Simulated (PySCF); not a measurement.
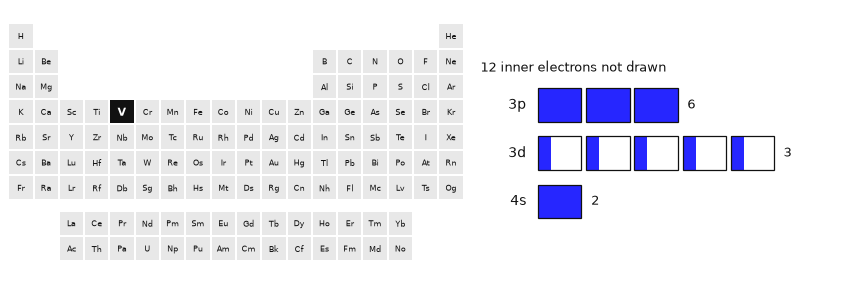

*Left, the place of vanadium in the periodic table; right, the outer shells of the nominal configuration: a box for each of the 2l + 1 orbitals, shaded by the share of the shell that is filled, with the electron count at the right.*

**V: atomic calculation**

- system: V, configuration 1s2 2s2 2p6 3s2 3p6 3d3 4s2, multiplicity 4.
- method: unrestricted HF, pcseg-2, non-relativistic, point nucleus (PySCF)

Input:
```python
from pyscf import gto, scf, dft, mp, cc
import basis_set_exchange as bse
mol = gto.M(atom="V 0 0 0", charge=0, spin=3, symmetry="D2h",
            basis=gto.basis.parse(bse.get_basis("pcseg-2", elements=["V"], fmt="nwchem", header=False)))
mf = scf.UHF(mol)
mf.irrep_nelec = {'Ag': (4, 4), 'B1g': (1, 0), 'B2g': (1, 0), 'B3g': (1, 0), 'B1u': (2, 2), 'B2u': (2, 2), 'B3u': (2, 2)}
mf.kernel()
```

The script is an equivalent of what the driver set up; the driver computed the properties (radii, ⟨L²⟩, response) afterwards. It also set what the script leaves out: max_cycle = 50, level_shift = 0.1, guess = minao. It held the occupations shell by shell, which the script's counts by irreducible representation don't always enforce.

Hardware: 1 thread of Arm Neoverse N1, 23 GiB of memory available, shared host.

Launched within a batch (the task file carries these settings):
```bash
OMP_NUM_THREADS=1 python <driver script> TASK.json OUT
```

Output (extracts):
```
damping factor = 0
level_shift factor = 0.1
DIIS = <class 'pyscf.scf.diis.CDIIS'>
diis_start_cycle = 1
diis_space = 10
diis_damp = 0
SCF conv_tol = 1e-09
SCF conv_tol_grad = None
number electrons alpha = 13  beta = 10
irrep_nelec {'Ag': (4, 4), 'B1g': (1, 0), 'B2g': (1, 0), 'B3g': (1, 0), 'Au': (0, 0), 'B1u': (2, 2), 'B2u': (2, 2), 'B3u': (2, 2)}
alpha HOMO (B2g) = -0.00944361954655501  LUMO (Ag) = -0.00944361954654629

WARN: HOMO -0.00944361954655501 >= LUMO -0.00944361954656079

cycle= 1 E= -942.794443765459  delta_E= -0.777  |g|= 0.33  |ddm|= 0.996
alpha HOMO (Ag) = -0.276452136947629  LUMO (Ag) = 0.121414024251428
  HOMO = -0.24058842307  LUMO = 0.121414024251  gap/eV = 9.85059
cycle= 2 E= -942.862312458926  delta_E= -0.0679  |g|= 0.164  |ddm|= 0.37
alpha HOMO (Ag) = -0.250502835449788  LUMO (B1u) = 0.173383335806071
  HOMO = -0.22012467697  LUMO = 0.173383335806  gap/eV = 10.70790
cycle= 3 E= -942.871597598768  delta_E= -0.00929  |g|= 0.0461  |ddm|= 0.166
alpha HOMO (Ag) = -0.244052163480326  LUMO (B1u) = 0.179360714016627
  HOMO = -0.21467720871  LUMO = 0.179360714017  gap/eV = 10.72232
cycle= 4 E= -942.873781326975  delta_E= -0.00218  |g|= 0.00981  |ddm|= 0.115
alpha HOMO (Ag) = -0.245959097040562  LUMO (B3u) = 0.176840570476649
  HOMO = -0.215864264504  LUMO = 0.176840570477  gap/eV = 10.68604
cycle= 5 E= -942.87396091083  delta_E= -0.00018  |g|= 0.00267  |ddm|= 0.0494
alpha HOMO (Ag) = -0.246410347579331  LUMO (B1u) = 0.17628610825762
  HOMO = -0.21584347852  LUMO = 0.176286108258  gap/eV = 10.67039
cycle= 6 E= -942.873979626507  delta_E= -1.87e-05  |g|= 0.000794  |ddm|= 0.0214
alpha HOMO (Ag) = -0.246709135535411  LUMO (B2u) = 0.176078989248937
  HOMO = -0.215771463604  LUMO = 0.176078989249  gap/eV = 10.66279
cycle= 7 E= -942.873981709264  delta_E= -2.08e-06  |g|= 0.000243  |ddm|= 0.00848
alpha HOMO (Ag) = -0.246798631485374  LUMO (B1u) = 0.176043346898313
  HOMO = -0.215745193314  LUMO = 0.176043346898  gap/eV = 10.66111
cycle= 8 E= -942.873981939257  delta_E= -2.3e-07  |g|= 7.54e-05  |ddm|= 0.00307
alpha HOMO (Ag) = -0.246816137193541  LUMO (B3u) = 0.176050562190105
  HOMO = -0.215717879435  LUMO = 0.17605056219  gap/eV = 10.66056
cycle= 9 E= -942.873981963667  delta_E= -2.44e-08  |g|= 2.07e-05  |ddm|= 0.00107
alpha HOMO (Ag) = -0.246820847346484  LUMO (B1u) = 0.176051364444386
  HOMO = -0.215714719361  LUMO = 0.176051364444  gap/eV = 10.66050
cycle= 10 E= -942.873981965495  delta_E= -1.83e-09  |g|= 4.1e-06  |ddm|= 0.000311
alpha HOMO (Ag) = -0.246820898030571  LUMO (B1u) = 0.176051647972702
  HOMO = -0.215713998924  LUMO = 0.176051647973  gap/eV = 10.66049
cycle= 11 E= -942.873981965567  delta_E= -7.24e-11  |g|= 8.15e-07  |ddm|= 6.38e-05
converged SCF energy = -942.873981965567  <S^2> = 3.7614049  2S+1 = 4.0056984
```

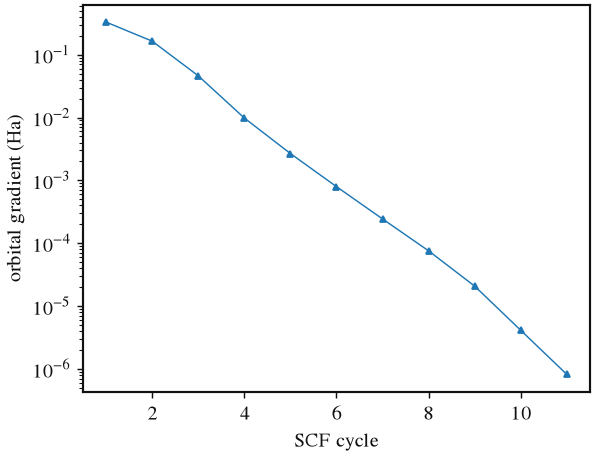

*Convergence: orbital gradient against the SCF cycle.*

The residual falls at every step. It goes from 0.33 to 8.2×10⁻⁷ in 11 steps.

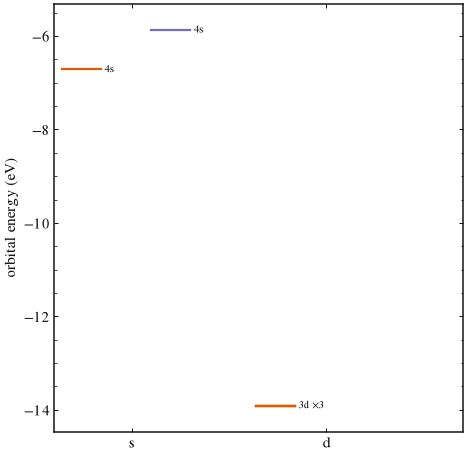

*Orbital energies of the mean field, from the top down to −13.9 eV, by angular momentum, α spin at the left of each column and β at the right; ×n counts the orbitals under one label.*

The highest filled orbital is 4s β at −5.87 eV, the lowest empty one p α at 4.79 eV.

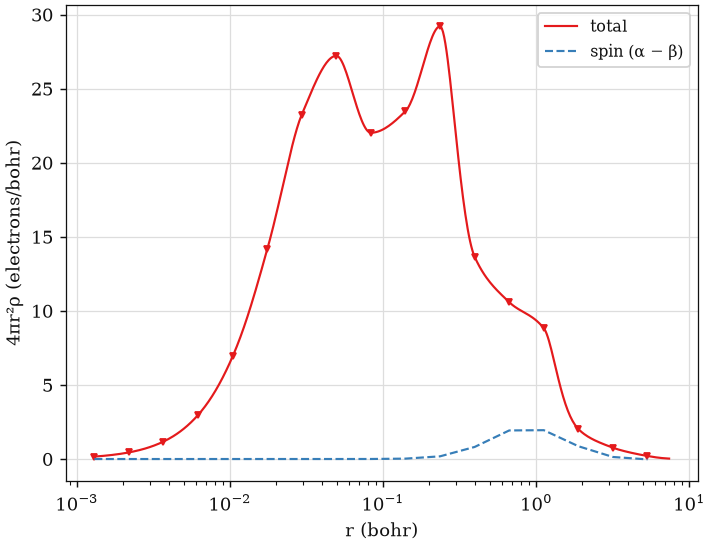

*Spherically averaged radial density 4πr²ρ of the mean field and its spin part; markers are the stored points, which are sparse, and the line is a monotone interpolation between them.*

The largest stored value is 29.2 electrons/bohr at r = 0.24 bohr. Root-mean-square radii of the shells: 2p 0.304, 2s 0.336, 3s 1.03, 3p 1.11, 3d 1.50, 4s 3.89 bohr.

Results in brief:

- outcome: converged
- total energy: −942.873982 hartree
- kinetic energy: 943.835080 hartree
- −E/T (1 by the virial theorem at the basis-set limit): 0.9990
- ⟨S²⟩: 3.761
- ⟨L²⟩: 12.03
- SCF iterations: 11
- wall time: 0.85 s

Notes:

Caveats: level shift left on, which raises the virtual orbital energies.
